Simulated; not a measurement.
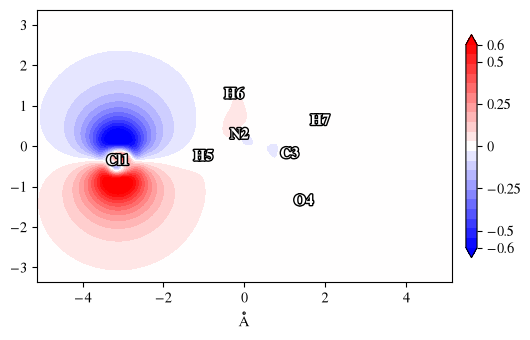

Figure. Cl···CH$_{3}$NO (SMILES [Cl-].NC=O) (charge −1). The HOMO−1 on the molecular plane (values in Å⁻³ᐟ²; the overall sign is arbitrary).

Geometry: PBE0-D4/def2-TZVPD.

Method: RKS PBE0-D4/def2-TZVPPD.

```xyz
7

Cl    0.0282    0.3487   -3.1285
N    -0.1958    0.2257   -0.0592
C     0.2082   -0.3617    1.0651
O     1.0102   -1.2705    1.1844
H     0.1027    0.0110   -1.0311
H    -0.8691    0.9684    0.0062
H    -0.2844    0.0783    1.9630
```

> Where does this orbital lie, and at what energy?

It lies mainly on Cl1 (about 100 %); it is symmetric in the molecular plane (an in-plane orbital: σ, lone-pair or in-plane π type); largely a lone pair of Cl1. Its energy is −2.01 eV.

The PBE0-D4/def2-TZVPPD run behind this (7 atoms in its input) needed 1.8 s (wall time) on 4 threads of Arm Neoverse V1. The host was shared, so the time is rough. The program was a development build.
